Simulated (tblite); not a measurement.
# C10H17PSi (PhP(H)CH2SiMe3 (3)): the cost of one run

Computed with tblite 0.8.0 and PySCF 2.14.0, with density-fitted response routines of our own, on a single molecule in the gas phase. Atoms count from 0, in the outputs and in this text.

## 1. The starting structure

29 atoms, charge 0, multiplicity 1; geometry from: force field or distance geometry start.

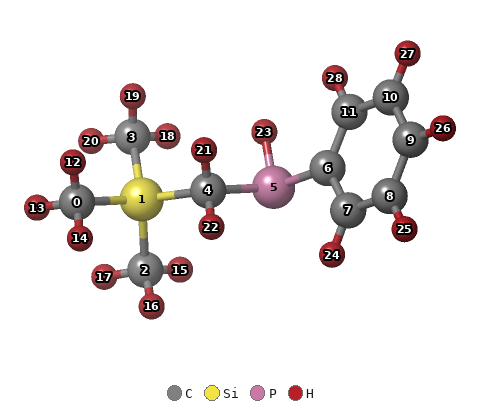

As it starts; carbon grey, silicon yellow, phosphorus pink, hydrogen red, atoms numbered.

## 2. Geometry optimisation with GFN2-xTB

Job settings and geometry (Å):

```
{"job": {"kind": "relax", "xc": "GFN2-xTB", "basis": "xTB"}, "charge": 0, "multiplicity": 1}
C     -3.252100     1.570600     0.833600
Si    -2.364400     0.007200     0.287700
C     -2.872400    -1.395700     1.443500
C     -2.872500    -0.384500    -1.474200
C     -0.510500     0.328200     0.421800
P      0.423400    -1.172700    -0.104100
C      2.117000    -0.494500    -0.112100
C      2.803800    -0.282600     1.101900
C      4.099700     0.228300     1.101300
C      4.720200     0.540600    -0.098700
C      4.055900     0.329500    -1.310500
C      2.757800    -0.190700    -1.310400
H     -2.994700     2.411700     0.194200
H     -4.339600     1.428900     0.778900
H     -2.998200     1.841900     1.865300
H     -2.447900    -2.343500     1.138300
H     -2.560900    -1.186100     2.469900
H     -3.971600    -1.507200     1.437200
H     -2.444400    -1.338900    -1.792300
H     -2.532100     0.395800    -2.142800
H     -3.964100    -0.461300    -1.534800
H     -0.249400     1.182300    -0.223400
H     -0.248000     0.601000     1.458700
H      0.143100    -1.117200    -1.488500
H      2.327300    -0.523500     2.051200
H      4.603400     0.388500     2.048100
H      5.735800     0.947700    -0.100700
H      4.549400     0.569700    -2.245200
H      2.266300    -0.345500    -2.267900
```

The run is started by

```bash
$ OMP_NUM_THREADS=1 python probes_run.py task.json out
```

One launch serves the whole session: the jobs run in the order shown.

Q: Estimate the wall time and peak memory of this first job on 1 thread of AMD EPYC 7R43, shared host.

About 1.8 s, with a peak of 0.19 GiB.
